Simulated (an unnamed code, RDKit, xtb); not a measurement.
**Isomers of C2H8F3NSi2, a sample narrowed down**

A sample of isomers of C2H8F3NSi2 is drawn. Aim: find which of them has the lowest free energy at 298.15 K, then its properties. The sample is small against all isomers, and the most stable one of this formula need not be in it.

The funnel: GFN2-xTB relaxations, single points with a density functional, relaxations at PBE-D3(BJ)/def2-SVP, harmonic vibrations (at GFN2-xTB), and a last energy at a higher level. All values are calculated.

### Step 1. Candidates

Isomers were taken from a list of plausible structures; this is a sample, not all of them. That gives 7 candidates.

| label | SMILES | spin |
| --- | --- | --- |
| c046 | N[SiH2][SiH2]C(F)(F)CF | singlet |
| c103 | N[Si@H]([SiH3])CC(F)(F)F | singlet |
| c184 | FC(F)(F)CN[SiH2][SiH3] | singlet |
| c271 | C[Si@H](N[SiH3])C(F)(F)F | singlet |
| c400 | FC(F)(F)C[SiH2]N[SiH3] | singlet |
| c479 | CN[Si@H]([SiH3])C(F)(F)F | singlet |
| c519 | FC(F)(F)CN([SiH3])[SiH3] | singlet |

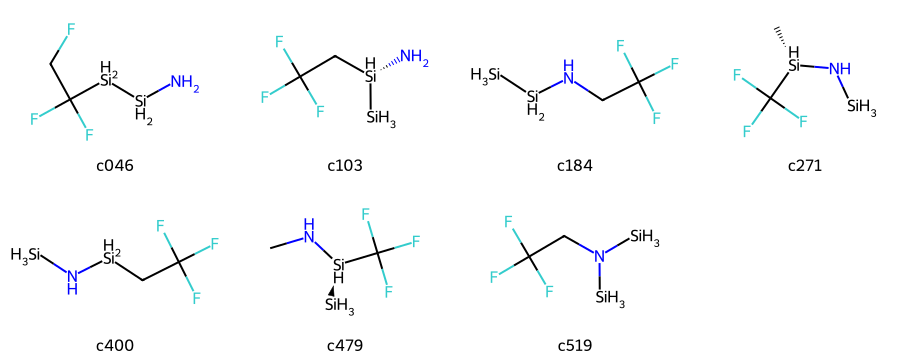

Structural formulas of the candidates.

Candidates are built by distance geometry, with a force field where one applies, in up to four conformers (letters a to d).

### Step 2. Cheap relaxation of all starts

All 26 starts are relaxed the same way. One of them, c271d (taken from a list of plausible isomers, embedded by distance geometry and MMFF94), in full:

Contents of start.xyz:

```xyz
16
c271d
C     -1.189643     1.394237     1.151772
C      1.786867     1.018583     0.740656
F      1.554276    -0.285873     0.285162
F      2.902258     1.408010     0.155352
F      1.964698     0.900686     2.088856
N      0.112323     2.386626    -1.309563
Si     0.341857     2.139605     0.357601
Si    -0.697605     3.883847    -1.552403
H     -1.039598     1.253666     2.239088
H     -2.002160     2.066754     1.116281
H     -1.494970     0.469047     0.687618
H      0.626264     3.422426     1.028503
H      1.006684     2.436943    -1.756314
H     -0.927731     4.050910    -3.022341
H      0.214343     4.959699    -1.113649
H     -1.969374     3.899131    -0.851125
```

Run with:

```console
xtb start.xyz --gfn 2 --opt
```

Standard output, cut to the lines that bear on the results:

```text
* xtb version 6.7.1
[...]
          :  # basis functions                  52          :
[...]
          :  # electrons                        50          :
[...]
          :  Hamiltonian                  GFN2-xTB          :
[...]
          :  net charge                          0          :
          :  unpaired electrons                  0          :
[...]
   *** convergence criteria satisfied after 14 iterations ***
[...]
   *** GEOMETRY OPTIMIZATION CONVERGED AFTER 21 ITERATIONS ***
[...]
   *** convergence criteria satisfied after 3 iterations ***
[...]
         ::                     SUMMARY                     ::
         :::::::::::::::::::::::::::::::::::::::::::::::::::::
         :: total energy             -28.992738959915 Eh    ::
         :: gradient norm              0.000922939005 Eh/a0 ::
         :: HOMO-LUMO gap              5.302150168065 eV    ::
         ::.................................................::
         :: SCC energy               -29.181550119126 Eh    ::
         :: -> isotropic ES            0.078591659045 Eh    ::
         :: -> anisotropic ES          0.001835390992 Eh    ::
         :: -> anisotropic XC         -0.017718095818 Eh    ::
         :: -> dispersion             -0.011538745801 Eh    ::
         :: repulsion energy           0.188811159211 Eh    ::
         :: add. restraining           0.000000000000 Eh    ::
         :: total charge              -0.000000000000 e     ::
         :::::::::::::::::::::::::::::::::::::::::::::::::::::
[...]
        25        2.0000           -0.4057250             -11.0403 (HOMO)
        26                         -0.2108746              -5.7382 (LUMO)
[...]
     #   Z          covCN         q      C6AA      α(0)
     1   6          3.651    -0.212    25.064     7.190
     2   6          3.217     0.339    20.725     7.405
     3   9          0.793    -0.232    11.572     4.018
     4   9          0.794    -0.240    11.659     4.033
     5   9          0.794    -0.237    11.620     4.027
     6   7          2.500    -0.431    31.297     8.308
     7  14          3.582     0.504    98.281    19.058
     8  14          3.663     0.488    97.704    18.945
     9   1          0.925     0.056     2.241     2.341
    10   1          0.925     0.042     2.425     2.435
    11   1          0.925     0.068     2.112     2.273
    12   1          0.917    -0.054     4.183     3.199
    13   1          0.862     0.171     1.266     1.763
    14   1          0.919    -0.079     4.876     3.453
[...]
     #   Z sym  total        # sym  WBO       # sym  WBO       # sym  WBO
 ---------------------------------------------------------------------------
     1   6      3.987 --    10      0.989     9      0.980    11      0.971
                             7      0.930
     2   6      3.682 --     5      0.960     3      0.959     4      0.953
                             7      0.700
     3   9      1.055 --     2      0.959
     4   9      1.046 --     2      0.953
     5   9      1.049 --     2      0.960
     6   7      3.306 --     7      1.173     8      0.981    13      0.953
     7  14      3.767 --     6      1.173     1      0.930    12      0.875
                             2      0.700
     8  14      3.685 --     6      0.981    16      0.899    14      0.895
                            15      0.892
     9   1      0.997 --     1      0.980
[...]
molecular dipole:
                 x           y           z       tot (Debye)
 q only:       -1.523       1.549      -0.452
   full:       -1.251       1.191      -0.294       4.454
molecular quadrupole (traceless):
[...]
          | TOTAL ENERGY              -28.992738959915 Eh   |
          | GRADIENT NORM               0.000922939005 Eh/α |
          | HOMO-LUMO GAP               5.302150168065 eV   |
           -------------------------------------------------
[...]
```

### Step 3. What the search left

26 of the 26 relaxations converged; 4 ended on a minimum already found. 22 distinct structures remain:

| label | start | SMILES after | spin | energy (kcal/mol) |
| --- | --- | --- | --- | --- |
| c519a | drawn | FC(F)(F)CN([SiH3])[SiH3] | singlet | 0.0 |
| c400c | drawn | FC(F)(F)C[SiH2]N[SiH3] | singlet | 0.1 |
| c400a | drawn | FC(F)(F)C[SiH2]N[SiH3] | singlet | 0.2 |
| c400d | drawn | FC(F)(F)C[SiH2]N[SiH3] | singlet | 1.2 |
| c400b | drawn | FC(F)(F)C[SiH2]N[SiH3] | singlet | 1.5 |
| c271d | drawn | C[Si@H](N[SiH3])C(F)(F)F | singlet | 11.2 |
| c271a | drawn | C[Si@H](N[SiH3])C(F)(F)F | singlet | 11.4 |
| c184a | drawn | FC(F)(F)CN[SiH2][SiH3] | singlet | 29.0 |
| c184b | drawn | FC(F)(F)CN[SiH2][SiH3] | singlet | 29.0 |
| c103a | drawn | N[Si@H]([SiH3])CC(F)(F)F | singlet | 29.0 |
| c103d | drawn | N[Si@H]([SiH3])CC(F)(F)F | singlet | 29.3 |
| c184c | drawn | FC(F)(F)CN[SiH2][SiH3] | singlet | 29.7 |
| c103b | drawn | N[Si@H]([SiH3])CC(F)(F)F | singlet | 29.8 |
| c184d | drawn | FC(F)(F)CN[SiH2][SiH3] | singlet | 30.5 |
| c103c | drawn | N[Si@H]([SiH3])CC(F)(F)F | singlet | 30.5 |
| c479a | drawn | CN[Si@H]([SiH3])C(F)(F)F | singlet | 34.2 |
| c479b | drawn | CN[Si@H]([SiH3])C(F)(F)F | singlet | 36.0 |
| c479d | drawn | CN[Si@H]([SiH3])C(F)(F)F | singlet | 36.7 |
| c046d | drawn | N[SiH2][SiH2]C(F)(F)CF | singlet | 39.4 |
| c046b | drawn | N[SiH2][SiH2]C(F)(F)CF | singlet | 39.5 |
| c046a | drawn | N[SiH2][SiH2]C(F)(F)CF | singlet | 39.6 |
| c046c | drawn | N[SiH2][SiH2]C(F)(F)CF | singlet | 39.8 |

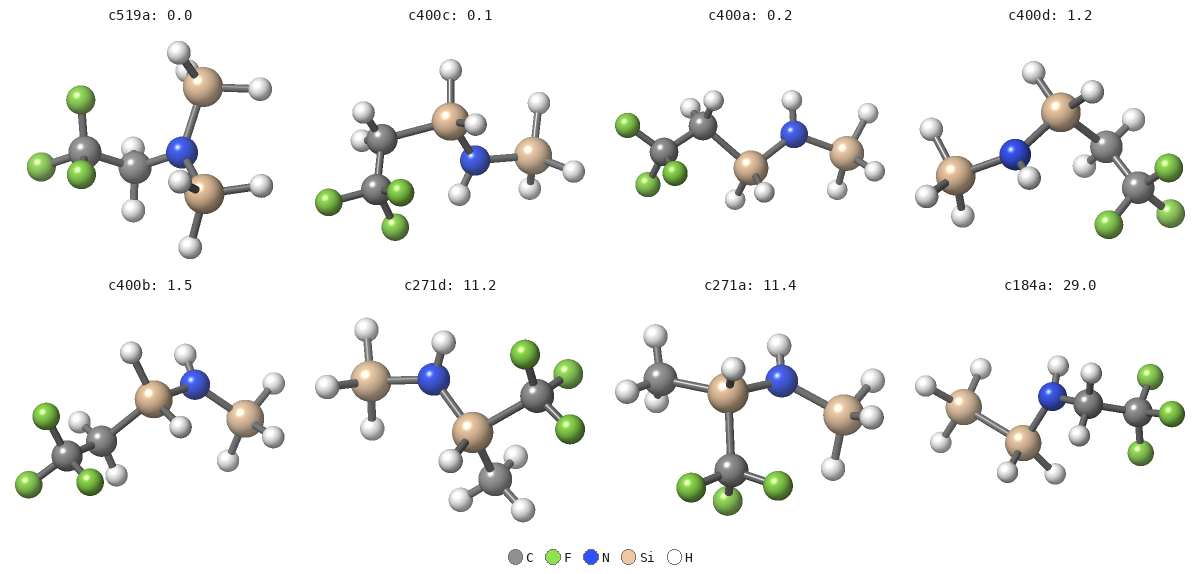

The 8 lowest minima that did not fall apart, with their GFN2-xTB energies in kcal/mol.

### Step 4. Single points on the low minima

A choice of the minima (the low ones first, few conformers of a pattern, up to a cap) and the lowest that fell apart get a single point at r2SCAN-D4/def2-SVP on the tight-binding geometry, and one at HF/STO-3G for comparison. The lowest singlets are also tried as triplets at the same geometry (label ending in t). Within 30 kcal/mol but not screened, among others: c400d, c400b, c184c, c103b. The first, c519a:

Contents of input.yaml:

```yaml
crystal:
  periodic: [false, false, false]
  atoms:
    - {symbol: C, position_ang: [1.154567, 1.616865, -1.029199]}
    - {symbol: C, position_ang: [1.027070, 0.745032, 0.212491]}
    - {symbol: F, position_ang: [2.364275, 2.197872, -1.106355]}
    - {symbol: F, position_ang: [0.255711, 2.611264, -1.058578]}
    - {symbol: F, position_ang: [0.994533, 0.925538, -2.166713]}
    - {symbol: "N", position_ang: [-0.249816, 0.111564, 0.315490]}
    - {symbol: Si, position_ang: [-1.575238, 1.055012, 0.950023]}
    - {symbol: Si, position_ang: [-0.504712, -1.355202, -0.596577]}
    - {symbol: H, position_ang: [1.211820, 1.400561, 1.069504]}
    - {symbol: H, position_ang: [1.830470, 0.004054, 0.152949]}
    - {symbol: H, position_ang: [-2.272716, 1.805820, -0.093611]}
    - {symbol: H, position_ang: [-2.460054, 0.081695, 1.579998]}
    - {symbol: H, position_ang: [-0.962101, 1.958834, 1.923816]}
    - {symbol: H, position_ang: [0.798681, -2.020704, -0.610255]}
    - {symbol: H, position_ang: [-1.498915, -2.101965, 0.165491]}
    - {symbol: H, position_ang: [-0.970479, -1.091400, -1.957798]}
basis:
  gaussian:
    orbitals: def2-SVP
magnetization:
  spin_polarized: false
  initial_magnetization: 0
hamiltonian:
  xc: r2scan
  dispersion: d4
scf:
  lower_state_search: off
```

Run with:

```console
dft run input.yaml --threads 4 --pin off --max-ram 7830MiB --events-out events.jsonl --progress --plain --runs-dir runs
```

Standard output, cut to the lines that bear on the results:

```text
Warning: RAYON_NUM_THREADS=4 ignored (pool sized by the plan → 4); use --threads N
Functional definition: r2SCAN
  name "r2SCAN"
[...]
1788 factors; their error is unknown
[...]
mean field -27580.26948514 eV, -1013.5562090007 hartree, gradient 8.1e-6 eV, S^2 0.000000; 0 other end points of the search recorded, 0 dependent functions left out
reference -27580.26949578 eV, -1013.5562093917 hartree; 41, 41 occupied and 119, 119 virtual orbitals, 1788 factors
Total energy: -27580.38610836 eV, -1013.5604948250 hartree
Checks for a lower state left out: stability, starts, cluster_reference, orbital_swaps, neighbouring_geometries, increment
```

It took 2.2 s on 4 threads of Arm Neoverse V1, shared host; peak memory 0.23 GiB.

Relative energies in kcal/mol, each column from its lowest structure that stays in one piece:

| label | SMILES | spin | GFN2-xTB | HF/STO-3G | r2SCAN-D4/def2-SVP |
| --- | --- | --- | --- | --- | --- |
| c400c | FC(F)(F)C[SiH2]N[SiH3] | singlet | 0.1 | 3.5 | 0.0 |
| c271a | C[Si@H](N[SiH3])C(F)(F)F | singlet | 11.4 | 0.8 | 2.5 |
| c271d | C[Si@H](N[SiH3])C(F)(F)F | singlet | 11.2 | 0.0 | 2.6 |
| c400a | FC(F)(F)C[SiH2]N[SiH3] | singlet | 0.2 | 5.4 | 3.1 |
| c103d | N[Si@H]([SiH3])CC(F)(F)F | singlet | 29.3 | 14.6 | 11.1 |
| c103a | N[Si@H]([SiH3])CC(F)(F)F | singlet | 29.0 | 14.6 | 12.2 |
| c519a | FC(F)(F)CN([SiH3])[SiH3] | singlet | 0.0 | 18.0 | 16.3 |
| c184b | FC(F)(F)CN[SiH2][SiH3] | singlet | 29.0 | 24.6 | 26.5 |
| c184a | FC(F)(F)CN[SiH2][SiH3] | singlet | 29.0 | 24.4 | 26.7 |
| c400ct | FC(F)(F)C[SiH2]N[SiH3] | triplet | – | – | 133.5 |
| c271at | C[Si@H](N[SiH3])C(F)(F)F | triplet | – | – | 136.9 |

Measured from c400c, GFN2-xTB misplaces c103d by 18 kcal/mol against r2SCAN-D4/def2-SVP, so minima dropped on its energies alone could hide the lowest isomer.

### Step 5. Third filter: density-functional geometries

4 candidates are relaxed at PBE-D3(BJ)/def2-SVP (chosen among the lowest in one piece, one conformer a pattern). The first, c400c:

Contents of input.yaml:

```yaml
crystal:
  periodic: [false, false, false]
  atoms:
    - symbol: C
      position_ang: [-2.160982, 0.392252, 0.524340]
    - symbol: C
      position_ang: [-0.752463, 0.585682, 0.969893]
    - symbol: F
      position_ang: [-2.304599, 0.466848, -0.814552]
    - symbol: F
      position_ang: [-2.665870, -0.802181, 0.880371]
    - symbol: F
      position_ang: [-3.012398, 1.311048, 1.026687]
    - symbol: "N"
      position_ang: [0.531846, -0.596229, -1.385613]
    - symbol: Si
      position_ang: [0.391920, -0.799847, 0.315077]
    - symbol: Si
      position_ang: [1.621567, -1.414704, -2.471385]
    - symbol: H
      position_ang: [-0.755041, 0.584936, 2.057080]
    - symbol: H
      position_ang: [-0.431312, 1.569111, 0.633286]
    - symbol: H
      position_ang: [-0.168487, -2.088013, 0.731687]
    - symbol: H
      position_ang: [1.701239, -0.568494, 0.923021]
    - symbol: H
      position_ang: [-0.259358, -0.170105, -1.843453]
    - symbol: H
      position_ang: [2.924600, -1.404210, -1.813478]
    - symbol: H
      position_ang: [1.190714, -2.794397, -2.715351]
    - symbol: H
      position_ang: [1.597418, -0.631646, -3.705993]
basis:
  gaussian:
    orbitals: def2-SVP
hamiltonian:
  xc: pbe
  dispersion: d3bj
scf:
  lower_state_search: off
relax:
  f_tol: 0.006
```

Run with:

```console
dft run input.yaml --threads 4 --pin off --max-ram 7830MiB --events-out events.jsonl --progress --plain --runs-dir runs
```

Standard output:

```text
Warning: RAYON_NUM_THREADS=4 ignored (pool sized by the plan → 4); use --threads N
The last accepted step is kept in runs//last_step.txt (removed where the run ends without a failure and the disk answers)
Functional definition: PBE
  name "PBE"
  parameter kappa = 0.804
  parameter beta = 0.06672455060314922
  exchange = pbe_x(kappa = kappa, mu = beta*pi^2/3)
  correlation = pbe_c(beta = beta)
these checks for a lower state are left out or cut short: stability, starts, cluster_reference, orbital_swaps, neighbouring_geometries, increment
1788 factors; their error is unknown
mean field evaluation 1: about -27554.2454 eV, gradient 8.0e1 eV
mean field evaluation 2: about -27522.8756 eV, gradient 1.3e2 eV
mean field evaluation 4: about -27567.0215 eV, gradient 1.0e1 eV
mean field evaluation 8: about -27567.2323 eV, gradient 2.1e-1 eV
mean field evaluation 16: about -27567.1016 eV, gradient 5.1e-4 eV
mean field -27567.10156545 eV, -1013.0722968776 hartree, gradient 4.3e-6 eV, S^2 0.000000; 0 other end points of the search recorded, 0 dependent functions left out
the calculation of the forces begins
reference -27567.10160613 eV, -1013.0722983726 hartree; 41, 41 occupied and 119, 119 virtual orbitals, 1788 factors
relax step   1: F+E_penalty+E_count = -27567.49250834 eV  Δ(F+E_penalty+E_count) = +0.000e0 eV  max|allowed force component| = 9.617e-1 eV/Å  Δτ_max = 0.0000 Å  (20 SCF iters, accepted)
these checks for a lower state are left out or cut short: stability, starts, cluster_reference, orbital_swaps, neighbouring_geometries, increment
1788 factors; their error is unknown
mean field -27567.30072636 eV, -1013.0796159060 hartree, gradient 1.4e-6 eV, S^2 0.000000; 0 other end points of the search recorded, 0 dependent functions left out
the calculation of the forces begins
reference -27567.30076756 eV, -1013.0796174201 hartree; 41, 41 occupied and 119, 119 virtual orbitals, 1788 factors
relax step   2: F+E_penalty+E_count = -27567.68553989 eV  Δ(F+E_penalty+E_count) = -1.930e-1 eV  max|allowed force component| = 3.828e-1 eV/Å  Δτ_max = 0.1055 Å  (20 SCF iters, accepted)
these checks for a lower state are left out or cut short: stability, starts, cluster_reference, orbital_swaps, neighbouring_geometries, increment
1788 factors; their error is unknown
mean field evaluation 32: about -27567.4267 eV, gradient 3.1e0 eV
mean field -27567.32424951 eV, -1013.0804803659 hartree, gradient 1.5e-6 eV, S^2 0.000000; 0 other end points of the search recorded, 0 dependent functions left out
the calculation of the forces begins
reference -27567.32429094 eV, -1013.0804818886 hartree; 41, 41 occupied and 119, 119 virtual orbitals, 1788 factors
relax step   3: F+E_penalty+E_count = -27567.70785698 eV  Δ(F+E_penalty+E_count) = -2.232e-2 eV  max|allowed force component| = 2.321e-1 eV/Å  Δτ_max = 0.0922 Å  (20 SCF iters, accepted)
[... from here on, the SCF cycles and remarks between the steps are left out ...]
relax step   4: F+E_penalty+E_count = -27567.71275777 eV  Δ(F+E_penalty+E_count) = -4.901e-3 eV  max|allowed force component| = 9.366e-2 eV/Å  Δτ_max = 0.0614 Å  (20 SCF iters, accepted)
relax step   5: F+E_penalty+E_count = -27567.71741506 eV  Δ(F+E_penalty+E_count) = -4.657e-3 eV  max|allowed force component| = 9.149e-2 eV/Å  Δτ_max = 0.1165 Å  (20 SCF iters, accepted)
relax step   6: F+E_penalty+E_count = -27567.71478075 eV  Δ(F+E_penalty+E_count) = +2.634e-3 eV  max|allowed force component| = 1.966e-1 eV/Å  Δτ_max = 0.1031 Å  (19 SCF iters, rejected (line search))
relax step   7: F+E_penalty+E_count = -27567.72002017 eV  Δ(F+E_penalty+E_count) = -2.605e-3 eV  max|allowed force component| = 2.190e-2 eV/Å  Δτ_max = 0.0506 Å  (20 SCF iters, accepted)
relax step   8: F+E_penalty+E_count = -27567.72136522 eV  Δ(F+E_penalty+E_count) = -1.345e-3 eV  max|allowed force component| = 4.470e-2 eV/Å  Δτ_max = 0.0918 Å  (20 SCF iters, accepted)
relax step   9: F+E_penalty+E_count = -27567.72191063 eV  Δ(F+E_penalty+E_count) = -5.454e-4 eV  max|allowed force component| = 2.641e-2 eV/Å  Δτ_max = 0.0449 Å  (20 SCF iters, accepted)
relax step  10: F+E_penalty+E_count = -27567.72225946 eV  Δ(F+E_penalty+E_count) = -3.488e-4 eV  max|allowed force component| = 1.332e-2 eV/Å  Δτ_max = 0.0145 Å  (21 SCF iters, accepted)
relax step  11: F+E_penalty+E_count = -27567.72262413 eV  Δ(F+E_penalty+E_count) = -3.647e-4 eV  max|allowed force component| = 1.366e-2 eV/Å  Δτ_max = 0.0274 Å  (20 SCF iters, accepted)
relax step  12: F+E_penalty+E_count = -27567.72293100 eV  Δ(F+E_penalty+E_count) = -3.069e-4 eV  max|allowed force component| = 3.735e-2 eV/Å  Δτ_max = 0.0428 Å  (20 SCF iters, accepted)
relax step  13: F+E_penalty+E_count = -27567.72311371 eV  Δ(F+E_penalty+E_count) = -1.827e-4 eV  max|allowed force component| = 5.458e-2 eV/Å  Δτ_max = 0.0333 Å  (20 SCF iters, accepted)
relax step  14: F+E_penalty+E_count = -27567.72326395 eV  Δ(F+E_penalty+E_count) = -1.502e-4 eV  max|allowed force component| = 5.861e-2 eV/Å  Δτ_max = 0.0252 Å  (20 SCF iters, accepted)
relax step  15: F+E_penalty+E_count = -27567.72338302 eV  Δ(F+E_penalty+E_count) = -1.191e-4 eV  max|allowed force component| = 4.443e-2 eV/Å  Δτ_max = 0.0162 Å  (20 SCF iters, accepted)
relax step  16: F+E_penalty+E_count = -27567.72345832 eV  Δ(F+E_penalty+E_count) = -7.531e-5 eV  max|allowed force component| = 2.109e-2 eV/Å  Δτ_max = 0.0157 Å  (20 SCF iters, accepted)
these checks for a lower state are left out or cut short: stability, starts, cluster_reference, orbital_swaps, neighbouring_geometries, increment
1788 factors; their error is unknown
mean field -27567.34004532 eV, -1013.0810608514 hartree, gradient 1.4e-6 eV, S^2 0.000000; 0 other end points of the search recorded, 0 dependent functions left out
the calculation of the forces begins
reference -27567.34008659 eV, -1013.0810623681 hartree; 41, 41 occupied and 119, 119 virtual orbitals, 1788 factors
relax step  17: F+E_penalty+E_count = -27567.72348969 eV  Δ(F+E_penalty+E_count) = -3.137e-5 eV  max|allowed force component| = 4.872e-3 eV/Å  Δτ_max = 0.0099 Å  (21 SCF iters, accepted)
Total energy: -27567.72353096 eV, -1013.0951536887 hartree
Atom 0 at    -2.204633     0.485611     0.547204 Å, force    -0.003237     0.004060    -0.004872 eV/Å
Atom 1 at    -0.754331     0.572205     0.952031 Å, force     0.004259    -0.002563     0.002171 eV/Å
Atom 2 at    -2.340450     0.444548    -0.815282 Å, force     0.000941    -0.000560     0.000561 eV/Å
Atom 3 at    -2.800383    -0.630817     1.032460 Å, force    -0.002504    -0.003336     0.001507 eV/Å
Atom 4 at    -2.929846     1.545112     0.974763 Å, force    -0.000823     0.000300     0.001935 eV/Å
Atom 5 at     0.366789    -0.864642    -1.401203 Å, force    -0.004208     0.000772     0.004061 eV/Å
Atom 6 at     0.344833    -0.867476     0.346336 Å, force     0.001165     0.003434    -0.000602 eV/Å
Atom 7 at     1.653933    -1.334764    -2.495016 Å, force     0.000140    -0.003322    -0.001467 eV/Å
Atom 8 at    -0.711539     0.616540     2.059652 Å, force     0.000000     0.000978     0.000975 eV/Å
Atom 9 at    -0.343094     1.525198     0.562690 Å, force     0.000540     0.000516    -0.001449 eV/Å
Atom 10 at    -0.178114    -2.136428     0.968073 Å, force    -0.000171    -0.000161     0.000142 eV/Å
Atom 11 at     1.744958    -0.633006     0.836453 Å, force     0.000525    -0.001646     0.000266 eV/Å
Atom 12 at    -0.551577    -0.689445    -1.825944 Å, force     0.001452    -0.000466    -0.002219 eV/Å
Atom 13 at     2.933356    -1.297554    -1.707284 Å, force     0.000225     0.002100    -0.000794 eV/Å
Atom 14 at     1.487282    -2.719705    -3.070129 Å, force     0.000520    -0.002024    -0.000869 eV/Å
Atom 15 at     1.731611    -0.375327    -3.653187 Å, force     0.001175     0.001917     0.000654 eV/Å
Dipole moment:     0.197783     0.102955     0.067166 e Å
Checks for a lower state left out: stability, starts, cluster_reference, orbital_swaps, neighbouring_geometries, increment
```

It took 29 s on 4 threads of Arm Neoverse V1, shared host; peak memory 0.22 GiB.

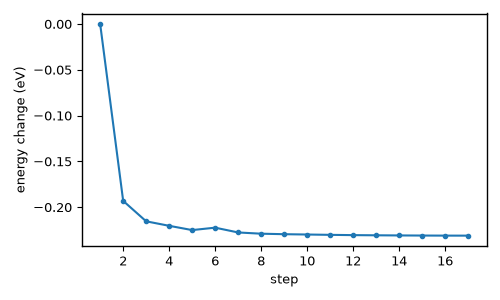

Energy along the run, all evaluated steps.

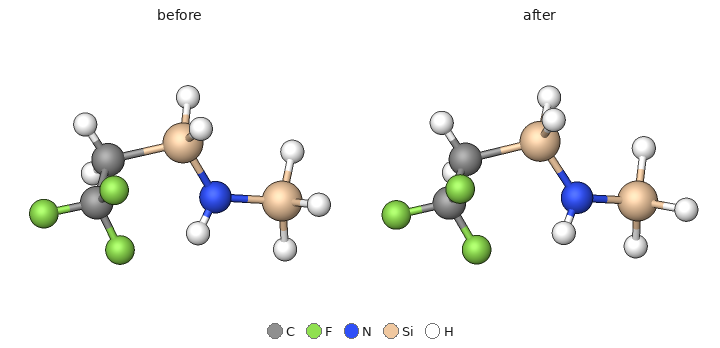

Before and after, at one scale.

After the run. Bond lengths: C1–C2 1.508 Å, C1–F3 1.370 Å, C1–F4 1.355 Å, C1–F5 1.353 Å, C2–Si7 1.910 Å, N6–Si7 1.748 Å, N6–Si8 1.753 Å, C2–H9 1.109 Å, C2–H10 1.109 Å, Si7–H11 1.507 Å, Si7–H12 1.502 Å, N6–H13 1.027 Å, Si8–H14 1.503 Å, Si8–H15 1.509 Å, Si8–H16 1.506 Å. Some angles: C1–C2–Si7 115.2°, C2–C1–F3 111.3°, C2–C1–F4 112.0°, C2–C1–F5 112.7°, F3–C1–F4 106.7°, F3–C1–F5 106.5°, F4–C1–F5 107.2°, C2–Si7–N6 108.9°, Si7–N6–Si8 129.2°, C1–C2–H9 107.9°.

[end of part 1 of 2]
